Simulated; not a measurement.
C₃H₂N₃NiOS₃···H₂O···H₂O (charge −1)

```xyz
19

Ni    0.3551   -0.4880    0.5535
N    -0.5411   -0.5244    2.1606
C    -1.2038   -0.2623    3.1169
S    -2.0793    0.0075    4.4407
O    -0.6780    1.1360   -2.4746
H     0.0975    0.8569   -2.9890
H    -0.2826    1.4221   -1.6272
N     1.5561   -0.6099   -0.8586
C     1.9774   -0.3597   -1.9428
S     2.5537   -0.0491   -3.4198
O    -1.6988   -0.8790   -0.8604
H    -1.3801   -0.2577   -1.5559
H    -2.0745   -0.2720   -0.2070
N     0.1324    1.3179    0.3461
C     0.1739    2.4264    0.7953
S     0.2017    3.9511    1.2939
O     0.6730   -2.4138    0.8368
H     0.6137   -2.4743    1.8056
H     1.6038   -2.5276    0.5860
```

Geometry: r2SCAN-D4/def2-SVP.

These are results of an electronic-structure code, RKS PBE0-D4/def2-TZVP, not measurements.

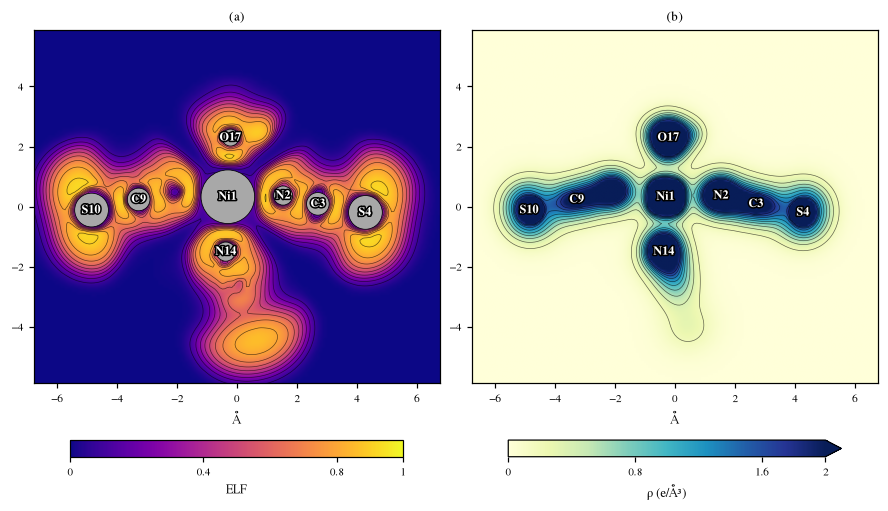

Figure 1. (a) electron localisation function; (b) total electron density on the plane of atoms N2, Ni1 and O17. Grey discs cover the atomic cores in the ELF map.

Question: Interpret the plot.

Answer: The plane passes through Ni, N, C, S and O nuclei. C–N (1.19 Å): ρ is about 3.3 e/Å³ halfway; the ELF peaks at about 0.85 between the atoms: a short, multiple covalent bond. C–S (1.61 Å): ρ at the midpoint is about 1.6 e/Å³; the ELF peaks at about 0.90 between the atoms; a covalent bond. Ni–N (1.83 Å): ρ at the midpoint is about 0.82 e/Å³; the ELF peaks at about 0.90 in the valence shell of N, 0.7 Å from its nucleus, and is about 0.25 at the midpoint. Ni–O (1.97 Å): ρ at the midpoint is about 0.51 e/Å³; the ELF peaks at about 0.90 in the valence shell of O, 0.6 Å from its nucleus, and is about 0.15 at the midpoint. The ELF also peaks beside S16, S4 and S10, away from the bonds: lone-pair regions.

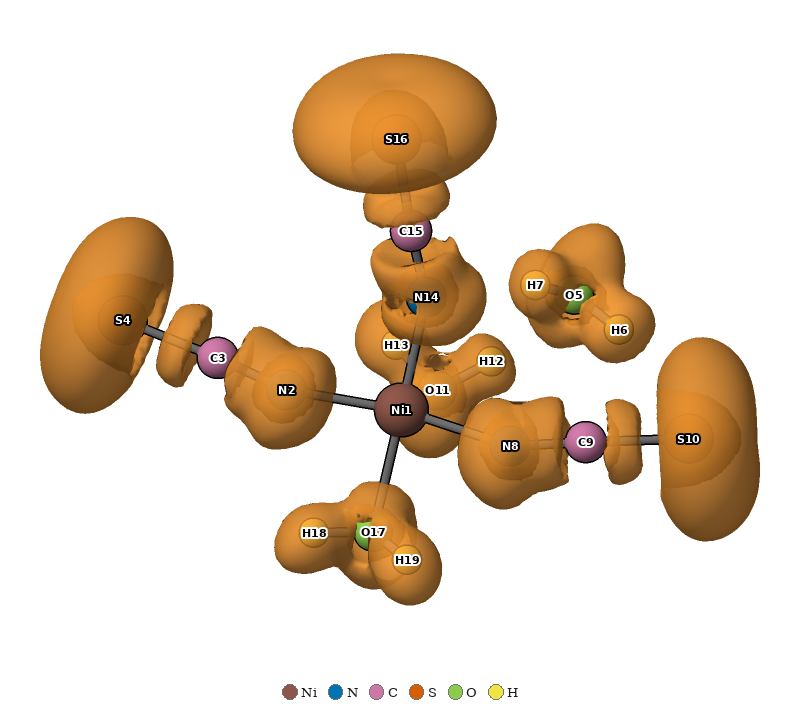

Figure 2. Isosurface of the electron localisation function at 0.75 (orange), seen across its widest extent. Only the valence region is drawn (cores and ρ < 0.01 e/Å³ removed).

Question: What do the ELF domains correspond to?

Answer: At this value the surface marks out three regions between bonded C–S atoms (shared pairs), three regions on N in which the atom's valence shell and bonds are merged, three rings or bowls of non-bonding electrons around S and three joined regions spread over several atoms (H, O), in which their bonds and any lone pairs are merged. Along the contacts the grid gives the following. Ni1···O11 (2.52 Å): the ELF dips to about 0.05 between them.

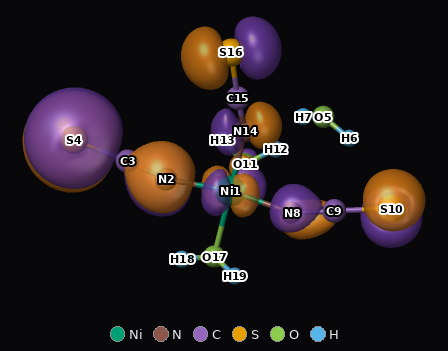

Figure 3. The HOMO at ±0.06 Å⁻³ᐟ² (orange and purple are the two phases), seen at a tilt.

Question: What is the character of this orbital?

Answer: Its weight (Hirshfeld) is mainly on S4 (about 45 %), N2 (about 15 %), Ni1 (about 10 %) and C3 (about 5 %). Its energy is −3.42 eV.

Time and hardware: the PBE0-D4/def2-TZVP single point behind this (19 atoms in its input) needed 7 s of wall time on one NVIDIA H100 GPU, with 2 threads of AMD EPYC 7R13. Launch command: `dft run in.yaml --threads 2 --pin off --events-out ev --progress --plain --max-ram 32768MiB --backend cuda --devices 0, --max-vram 18GiB`. The host and GPU were shared with other jobs. The program was a development build.
